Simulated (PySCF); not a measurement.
**Geometry relaxation, with input and output: BSi₃NH₉O**

System: BSi₃NH₉O, multiplicity 2.
Method: PBE0-D3(BJ)/def2-SVP geometry optimisation, gas phase (PySCF 2.14.0).

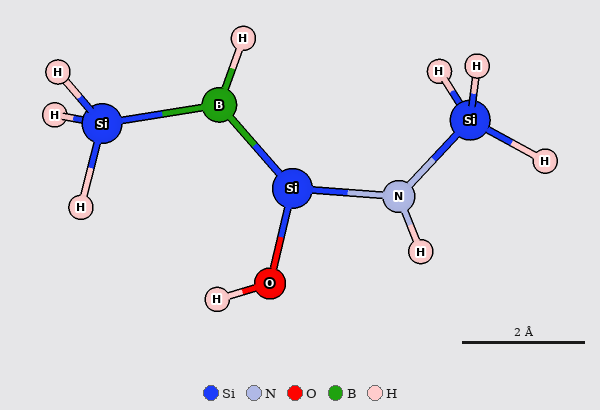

**Figure 1.** The starting structure (ball-and-stick view, seen at a tilt).

## Input file
```
{"job": {"xc": "PBE0", "basis": "def2-SVP", "d3": "d3bj", "grid": 2, "kind": "geom", "shake": 0.01}, "charge": 0, "multiplicity": 2}
Si    -0.138853     0.186053    -0.548404
N     -1.888377     0.249182    -0.549234
Si    -2.984508    -0.134685     0.742949
O      0.148007     0.804045    -2.063635
B      1.131237    -0.328736     0.681574
Si     3.033961    -0.244885     0.247816
H     -2.292555     0.628178    -1.384994
H     -4.273973    -0.256567     0.139062
H     -2.957848     0.942045     1.776288
H     -2.502374    -1.387087     1.355349
H      0.996354     0.884038    -2.376623
H      0.797347    -0.716325     1.756578
H      3.875692     0.548643     1.145491
H      3.733186    -1.543212     0.176339
H      3.311779     0.343942    -1.083885
```

The first line tells a small driver script what to run in PySCF; the rest is the geometry in Å.

Launched with:
```bash
OMP_NUM_THREADS=1 python <driver script> task.json out
```

## What the program printed
```
step   0  E = -1027.80362744  max force = 0.065996
step   1  E = -1027.81497516  max force = 0.006768
step   2  E = -1027.81543016  max force = 0.003761
step   3  E = -1027.81576224  max force = 0.002453
step   4  E = -1027.81583417  max force = 0.000959
step   5  E = -1027.81587293  max force = 0.000768
step   6  E = -1027.81588790  max force = 0.000500
step   7  E = -1027.81591655  max force = 0.000766
step   8  E = -1027.81598541  max force = 0.001590
step   9  E = -1027.81608330  max force = 0.002466
step  10  E = -1027.81618211  max force = 0.002542
step  11  E = -1027.81633133  max force = 0.001029
step  12  E = -1027.81635369  max force = 0.000601
step  13  E = -1027.81637088  max force = 0.000533
step  14  E = -1027.81637631  max force = 0.000363
optimisation converged
```

## Trajectory as extended XYZ (Å, eV, eV/Å), 7 of the 15 frames kept, from step=0 to step=14
```
15
Properties=species:S:1:pos:R:3:forces:R:3 step=0 energy=-27967.96126
Si   -0.1389    0.1860   -0.5484   -1.9018   0.6772  -1.4543
N    -1.8884    0.2492   -0.5492    1.8014  -0.3266   0.5158
Si   -2.9845   -0.1347    0.7429    1.0833   0.2891   0.6370
O     0.1480    0.8041   -2.0636   -3.2324  -0.4501   1.4602
B     1.1312   -0.3287    0.6816    0.2090  -0.2324   0.6046
Si    3.0340   -0.2449    0.2478    0.2999  -0.0315  -0.4526
H    -2.2926    0.6282   -1.3850   -0.1237   0.2985  -0.6420
H    -4.2740   -0.2566    0.1391   -1.2284  -0.1564  -0.3862
H    -2.9579    0.9421    1.7763   -0.1882  -0.0158   0.0990
H    -2.5024   -1.3871    1.3554   -0.0777  -0.3019   0.2266
H     0.9963    0.8840   -2.3766    3.3936   0.2816  -1.1233
H     0.7974   -0.7163    1.7566   -0.2381  -0.1474   0.3685
H     3.8757    0.5486    1.1455    0.2139   0.4391   0.5841
H     3.7332   -1.5432    0.1763    0.0446  -0.5566   0.0518
H     3.3118    0.3439   -1.0839   -0.0555   0.2332  -0.4891
15
Properties=species:S:1:pos:R:3:forces:R:3 step=2 energy=-27968.28243
Si   -0.1787    0.2477   -0.6313   -0.1934   0.0551  -0.0478
N    -1.8711    0.3707   -0.4882    0.0247  -0.0711   0.0946
Si   -2.8521   -0.0738    0.9019   -0.1485   0.0137  -0.0002
O     0.1042    0.8707   -2.1288    0.1476   0.0371  -0.1150
B     1.0925   -0.3998    0.6027    0.0800  -0.0050   0.0235
Si    3.0219   -0.3470    0.1043   -0.0290   0.0128  -0.0213
H    -2.3543    0.7843   -1.2856    0.0607  -0.0223   0.0752
H    -4.2443   -0.2671    0.4031   -0.0120  -0.0105   0.0112
H    -2.8587    0.9920    1.9473    0.0064  -0.0054   0.0143
H    -2.3326   -1.3381    1.4930    0.0251   0.0075   0.0024
H     1.0246    0.9079   -2.4107    0.0640  -0.0082  -0.0119
H     0.7069   -0.8084    1.6730   -0.0354  -0.0019  -0.0163
H     3.8426    0.4812    1.0497    0.0102  -0.0070  -0.0105
H     3.6592   -1.7051    0.0486    0.0033   0.0055   0.0039
H     3.2292    0.2586   -1.2630   -0.0038  -0.0006  -0.0020
15
Properties=species:S:1:pos:R:3:forces:R:3 step=5 energy=-27968.29448
Si   -0.1675    0.2586   -0.5881    0.0063  -0.0219   0.0126
N    -1.8602    0.3700   -0.4580   -0.0395  -0.0010   0.0141
Si   -2.8968   -0.0782    0.8955    0.0243  -0.0026  -0.0073
O     0.1837    0.8657   -2.0813    0.0001   0.0054  -0.0077
B     1.1068   -0.3916    0.6465   -0.0004   0.0106  -0.0100
Si    3.0107   -0.3387    0.0612    0.0084  -0.0083   0.0073
H    -2.3278    0.7883   -1.2605    0.0037   0.0146  -0.0016
H    -4.2645   -0.2957    0.3434   -0.0059  -0.0065  -0.0011
H    -2.9564    0.9910    1.9360   -0.0058   0.0044  -0.0050
H    -2.3731   -1.3279    1.5139    0.0030   0.0049   0.0000
H     1.1226    0.8697   -2.3060    0.0046   0.0004  -0.0001
H     0.7326   -0.8009    1.7196    0.0051  -0.0051   0.0034
H     3.8908    0.4995    0.9421   -0.0020   0.0017  -0.0039
H     3.6539   -1.6925   -0.0257   -0.0020   0.0035  -0.0011
H     3.1346    0.2570   -1.3227   -0.0001  -0.0001   0.0005
15
Properties=species:S:1:pos:R:3:forces:R:3 step=7 energy=-27968.29566
Si   -0.1690    0.2604   -0.5698    0.0133   0.0084  -0.0394
N    -1.8631    0.3751   -0.4511    0.0024  -0.0076   0.0102
Si   -2.9054   -0.0792    0.8943   -0.0099   0.0017  -0.0037
O     0.1927    0.8792   -2.0569    0.0155  -0.0106   0.0185
B     1.1138   -0.3935    0.6550   -0.0260  -0.0089   0.0177
Si    3.0100   -0.3439    0.0449    0.0002   0.0117  -0.0254
H    -2.3229    0.7995   -1.2554    0.0113   0.0101   0.0136
H    -4.2571   -0.3579    0.3295   -0.0024  -0.0085   0.0034
H    -3.0199    1.0100    1.9092   -0.0056   0.0032  -0.0023
H    -2.3440   -1.2949    1.5457    0.0067   0.0029   0.0018
H     1.1361    0.8793   -2.2658   -0.0147   0.0053  -0.0134
H     0.7506   -0.8113    1.7287    0.0099  -0.0012   0.0014
H     3.9068    0.4989    0.9036   -0.0042  -0.0001   0.0075
H     3.6521   -1.6969   -0.0528   -0.0016  -0.0027   0.0038
H     3.1086    0.2493   -1.3432    0.0052  -0.0037   0.0063
15
Properties=species:S:1:pos:R:3:forces:R:3 step=9 energy=-27968.30020
Si   -0.1756    0.2680   -0.5124    0.0201   0.0834  -0.1241
N    -1.8717    0.4042   -0.4090    0.1268   0.0171  -0.0228
Si   -2.9319   -0.0786    0.9055   -0.1021  -0.0237   0.0145
O     0.2000    0.9536   -1.9694    0.0352  -0.0513   0.0653
B     1.1373   -0.4303    0.6560   -0.0390  -0.0667   0.0579
Si    3.0095   -0.3686   -0.0274   -0.0318   0.0576  -0.0674
H    -2.3003    0.8674   -1.2104    0.0004  -0.0087   0.0445
H    -4.1548   -0.7087    0.3255    0.0135  -0.0099   0.0153
H    -3.3549    1.0856    1.7403    0.0107   0.0048  -0.0067
H    -2.1805   -1.0505    1.7448    0.0070  -0.0023   0.0106
H     1.1485    0.9404   -2.1612   -0.0516   0.0160  -0.0329
H     0.8263   -0.9083    1.7204   -0.0070   0.0161  -0.0030
H     3.9382    0.4737    0.7961    0.0025  -0.0090   0.0265
H     3.6494   -1.7172   -0.1708    0.0065  -0.0143   0.0103
H     3.0497    0.2433   -1.4119    0.0087  -0.0092   0.0120
15
Properties=species:S:1:pos:R:3:forces:R:3 step=12 energy=-27968.30756
Si   -0.1770    0.2852   -0.5223   -0.0033  -0.0075   0.0108
N    -1.8670    0.4352   -0.3715    0.0134   0.0226  -0.0011
Si   -2.9179   -0.0820    0.9404    0.0128  -0.0055   0.0035
O     0.1629    1.0089   -1.9661   -0.0131   0.0005  -0.0134
B     1.1307   -0.4871    0.6023    0.0309  -0.0165  -0.0103
Si    3.0092   -0.3827   -0.0584   -0.0031  -0.0024   0.0146
H    -2.3071    0.9200   -1.1529   -0.0192  -0.0057  -0.0022
H    -3.9752   -1.0019    0.4265    0.0018  -0.0016  -0.0039
H    -3.5851    1.0927    1.5767    0.0022   0.0005  -0.0037
H    -2.0549   -0.7825    1.9294   -0.0063  -0.0027   0.0061
H     1.0961    0.9996   -2.2138    0.0086   0.0009   0.0073
H     0.8216   -1.0131    1.6435   -0.0240   0.0113   0.0043
H     3.9134    0.4193    0.8320    0.0027  -0.0019  -0.0048
H     3.6582   -1.7241   -0.2376    0.0019   0.0039  -0.0043
H     3.0813    0.2864   -1.4122   -0.0053   0.0041  -0.0029
15
Properties=species:S:1:pos:R:3:forces:R:3 step=14 energy=-27968.30817
Si   -0.1756    0.2903   -0.5225    0.0024  -0.0071   0.0006
N    -1.8640    0.4430   -0.3635   -0.0187   0.0121   0.0129
Si   -2.9107   -0.0861    0.9477    0.0077  -0.0031  -0.0066
O     0.1614    1.0133   -1.9674   -0.0036   0.0028  -0.0044
B     1.1302   -0.4932    0.5978    0.0036   0.0001  -0.0013
Si    3.0071   -0.3847   -0.0642    0.0046  -0.0029   0.0009
H    -2.3146    0.9224   -1.1423    0.0061  -0.0039  -0.0045
H    -3.9341   -1.0465    0.4389   -0.0025  -0.0016   0.0029
H    -3.6188    1.0806    1.5533    0.0008   0.0005  -0.0021
H    -2.0407   -0.7437    1.9596    0.0002  -0.0024   0.0008
H     1.0959    1.0070   -2.2116    0.0030  -0.0005   0.0005
H     0.8085   -1.0137    1.6382   -0.0009   0.0036   0.0016
H     3.9171    0.4112    0.8256   -0.0012   0.0007   0.0002
H     3.6591   -1.7222   -0.2603   -0.0018   0.0005  -0.0026
H     3.0686    0.2963   -1.4132    0.0003   0.0013   0.0009
```

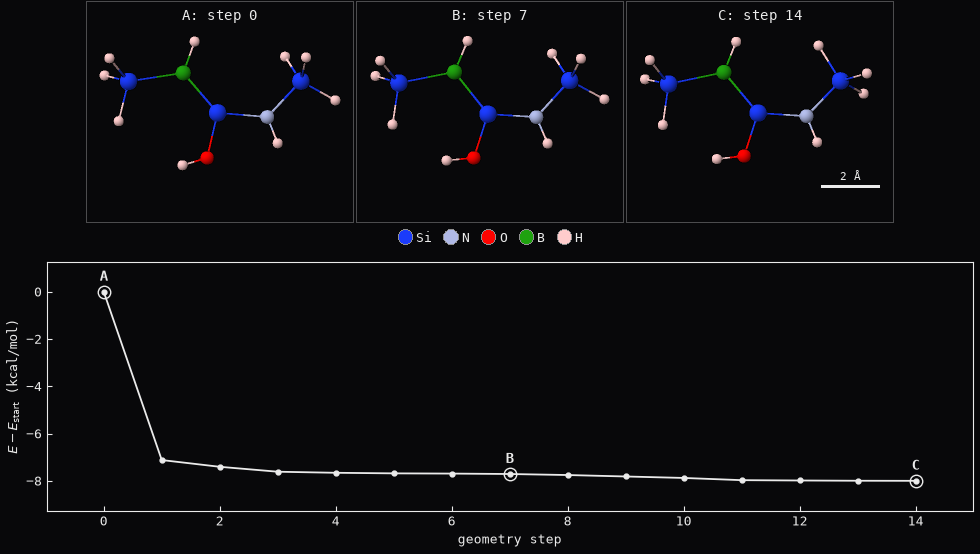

**Figure 2.** Frames of the relaxation (ball-and-stick view, seen at a tilt) above the curves, on which the letters mark them (steps are counted from 0).

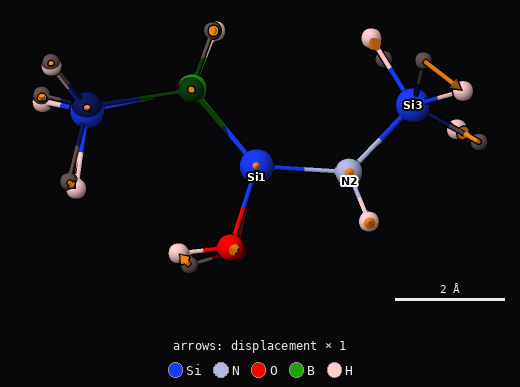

**Figure 3.** Start (faint) and end (solid) with the displacements as orange arrows, at true length (ball-and-stick view, seen at a tilt). The two geometries are laid on each other by the best rigid fit. H9 moves most after the best rigid fit: 0.92 Å. By element the largest moves are H 0.92 Å, O 0.23 Å, N 0.18 Å, Si 0.15 Å, B 0.14 Å. Distances before and after: Si3–H8 1.429 → 1.493 Å, O4–H11 0.908 → 0.966 Å, Si1–B5 1.841 → 1.890 Å, Si1–N2 1.751 → 1.703 Å. Among the angles that change: Si1–O4–H11 120.6° → 114.6°, Si1–B5–Si6 120.8° → 115.5°, N2–Si1–O4 99.1° → 104.2°. After 14 geometry steps the energy has fallen by 8.00 kcal/mol. Largest force component: 3.4 eV/Å at the start, 0.019 eV/Å at the end. (Atoms are counted from 1 in the order of the input.)

## Summary

- outcome: converged
- total energy: −1027.816376 hartree
- ⟨S²⟩: 0.753
- dipole moment: 3.28 D
- point group: C1
- hardware: 1 CPU thread, shared host
- wall time: 4.3 min
- peak memory: 0.78 GiB

Hardware: one thread of Arm Neoverse V1. The machine was shared with other jobs.
